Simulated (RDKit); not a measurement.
Run report: C$_{2}$H$_{6}$OSSi, geometry relaxation

The run: geometry relaxation of C$_{2}$H$_{6}$OSSi, SMILES C=C[SiH](O)S. Method and program: UFF (RDKit 2026.09.1).

The geometry comes from this level: GFN2-xTB.

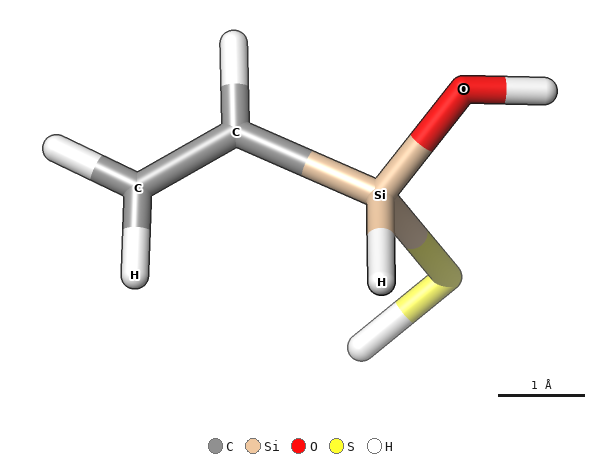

*The starting structure (stick view, seen at a tilt).*

### The input (run.py)
```python
import json
import numpy as np
from rdkit import Chem
from rdkit.Chem import AllChem
from rdkit.Chem import rdDetermineBonds

mol = Chem.MolFromXYZFile("mol.xyz")
rdDetermineBonds.DetermineBonds(mol, charge=0)
print("perceived SMILES:", Chem.MolToSmiles(Chem.RemoveHs(mol)))
symbols = [a.GetSymbol() for a in mol.GetAtoms()]
start = mol.GetConformer().GetPositions().copy()

ff = AllChem.UFFGetMoleculeForceField(mol)
e0 = ff.CalcEnergy()
print(f"start   E = {e0:.5f} kcal/mol")
path, flag, n = [], 1, 0
while flag and n < 2000:
    flag = ff.Minimize(maxIts=50, forceTol=0.0001)
    n += 50
    path.append((n, ff.CalcEnergy(), mol.GetConformer().GetPositions().tolist()))
    print(f"{n:5d}   E = {path[-1][1]:.5f} kcal/mol")
print("converged" if flag == 0 else "iteration limit reached")
final = mol.GetConformer().GetPositions()
for a, p in zip(symbols, final):
    print(f"{a:<2} {p[0]:11.5f} {p[1]:11.5f} {p[2]:11.5f}")
print(f"energy gained {e0 - path[-1][1]:.4f} kcal/mol")
json.dump(dict(symbols=symbols, start=start.tolist(), start_energy=e0, energy=path[-1][1], final=final.tolist(), path=path, success=flag == 0), open("results.json", "w"))
```

### File mol.xyz
```
11

C     -1.350650     1.441620     0.180450
C     -0.392660     0.844550    -0.509730
Si     0.796450    -0.423290     0.196680
O      2.117140    -0.376210    -0.735950
S     -0.018500    -2.426630     0.033350
H     -1.509170     1.239800     1.228040
H     -2.019300     2.163360    -0.262410
H     -0.277140     1.089480    -1.558670
H      1.118700    -0.225240     1.604380
H      2.671060    -1.140860    -0.871890
H     -1.135930    -2.186580     0.695750
```

Run as:
```bash
python run.py
```

### Log
```
perceived SMILES: C=C[Si@H](O)S
start   E = 14.18457 kcal/mol
   50   E = -0.54153 kcal/mol
  100   E = -0.54172 kcal/mol
converged
C     -1.38815     1.26061     0.28929
C     -0.31868     0.96806    -0.45106
Si     0.79558    -0.43799    -0.00957
O      2.10273    -0.49712    -1.11994
S     -0.29794    -2.28431    -0.09577
H     -1.63514     0.67972     1.17264
H     -2.02713     2.09293     0.01306
H     -0.08757     1.56655    -1.32620
H      1.31731    -0.23885     1.35091
H      2.69025    -1.21613    -0.77578
H     -1.15125    -1.89347     0.95242
energy gained 14.7263 kcal/mol
```

### Trajectory as extended XYZ (Å, eV, eV/Å), 2 frames, from step=50 to step=100
```
11
Properties=species:S:1:pos:R:3 step=50 energy=-0.02348
C    -1.3887    1.2603    0.2891
C    -0.3184    0.9685   -0.4503
Si    0.7969   -0.4364   -0.0079
O     2.1049   -0.4942   -1.1173
S    -0.2948   -2.2840   -0.0949
H    -1.6358    0.6795    1.1724
H    -2.0284    2.0919    0.0119
H    -0.0872    1.5669   -1.3256
H     1.3173   -0.2369    1.3530
H     2.6855   -1.2227   -0.7812
H    -1.1513   -1.8930    0.9508
11
Properties=species:S:1:pos:R:3 step=100 energy=-0.02349
C    -1.3881    1.2606    0.2893
C    -0.3187    0.9681   -0.4511
Si    0.7956   -0.4380   -0.0096
O     2.1027   -0.4971   -1.1199
S    -0.2979   -2.2843   -0.0958
H    -1.6351    0.6797    1.1726
H    -2.0271    2.0929    0.0131
H    -0.0876    1.5666   -1.3262
H     1.3173   -0.2389    1.3509
H     2.6902   -1.2161   -0.7758
H    -1.1513   -1.8935    0.9524
```

### Key numbers

```csv
quantity,value
outcome,converged
total energy,−0.000863 hartree
hardware,"1 thread of Arm Neoverse V1, 24 GiB of memory available, shared host"
peak memory,0.074 GiB
```

The RDKit run behind this (11 atoms in its input) needed 0.2 s on one thread of Arm Neoverse V1. The machine was shared, so the time is rough.
